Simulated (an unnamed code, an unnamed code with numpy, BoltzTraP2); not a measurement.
## LuInN2 (invented, CuAu-ordered zincblende type): Seebeck coefficient, 300 K against p-type doping, fitted and tested on a withheld row

System: LuInN2 (invented, CuAu-ordered zincblende type), 1 In, 1 Lu and 2 N in the cell, space group P-4m2. Cell as run: a = 3.587, b = 3.587, c = 4.945 Å, angles 90.0, 90.0, 90.0°, 4 atoms. From the study “LuInN2 (invented, CuAu-ordered zincblende type): band edges, effective masses and transport”.

Method: DFT PBEsol, scalar-relativistic, plane waves, PAW (unnamed code). Settings shared by all rows: cutoff 420 eV. Semilocal functionals usually give gaps that are too small, and light masses that are too light along with them. Spin–orbit coupling is left out, which can shift and split bands of the heavier elements. The structure was built on a prototype and is not known to exist; its stability against other structures was not tested.

Boltzmann transport in rigid bands with a constant relaxation time, without phonon drag. Mean of the diagonal.

The table, with one value held back:

```
p-type doping (cm⁻³)  Seebeck coefficient, 300 K (μV/K)
            1.000e17                              783.1
            1.000e18                              584.8
            3.000e18                                  ?
            1.000e19                              387.3
            3.000e19                              294.7
            1.000e20                              197.9
            3.000e20                              121.2
            1.000e21                               61.3
```

**Question.** Choose a law, fit it, and give the withheld Seebeck coefficient, 300 K (p-type doping = 3.000e18 cm⁻³).

**Law.** For a non-degenerate semiconductor the Seebeck coefficient moves by (k/e) ln 10 = 198 μV/K for each decade of carriers, a straight line in log10 n. Only rows with |S| over 200 μV/K (a picked bound, near the onset of degeneracy) and past any maximum of |S| are used. In symbols, S = c0 + c1 log10 n, with Seebeck coefficient, 300 K in μV/K.

**Fit.** Least squares on 4 rows: the means are 18.3693 for log10 n and 512.475 for the value; the sums about the means are Sxx = 3.63615 and Sxy = -717.454. So c1 = Sxy/Sxx = -197.312 and c0 = 512.475 − c1 × 18.3693 = 4136.94.

```
p-type doping (cm⁻³)  log10 n  computed     fit  computed − fit
            1.000e17       17     783.1  782.64            0.46
            1.000e18       18     584.8  585.32           -0.52
            1.000e19       19     387.3  388.01           -0.71
            3.000e19   19.477     294.7  293.89            0.81
```

The slope is -197 μV/K a decade, 99 % of the non-degenerate 198.

**Prediction.** At p-type doping = 3.000e18 cm⁻³, log10 n = 18.477, so the law predicts 491.21 μV/K. The computed value is 490.3 μV/K, 0.91 below the prediction (0.2 % of it). The row lies between fitted rows, so this is an interpolation. The miss is 1.4 times the rms residual of the fit, 0.64.

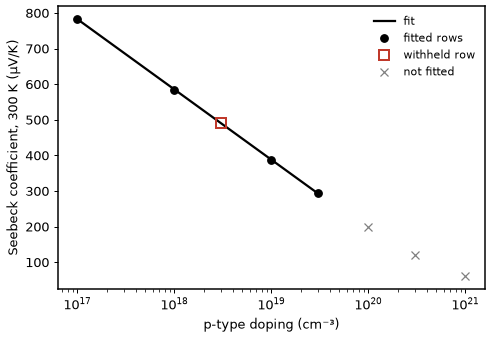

The rows, the fitted law and the withheld row.

Wall times in the study that this comes from, which may hold more runs than are used here (unnamed code, PBEsol, LuInN2, 4 atoms, cutoff 420 eV), all on 2 threads of Intel Xeon Platinum 8259CL at 2.50GHz (Skylake/Cascade Lake), shared host:

| run | k-mesh | dense mesh | runs | wall time |
| --- | --- | --- | --- | --- |
| SCF | 6×6×4 | – | 1 | 3.9 s |
| cell relaxation | 6×6×4 | – | 1 | 28 s |
| cell relaxation | 8×8×6 | – | 2 | 21 to 24 s each |
| SCF, dense-mesh levels and bands, from a saved state | 8×8×6 | 16×16×12 | 1 | 27 s |
| SCF and states at listed k-points, from a saved state | 8×8×6 | – | 1 | 15 s |

[Launcher and loader lines and one remark on files are left out of these logs.]

[Logs are printed without paths, hosts, clocks, repeated set-up lines and the standing remarks that a program may print on its own settings, such as how far it seeks lower states.]

[Hosts, paths, dates, database ids (printed as entryN), source tags and the programs' standing remarks are cut or masked in the printed files.]
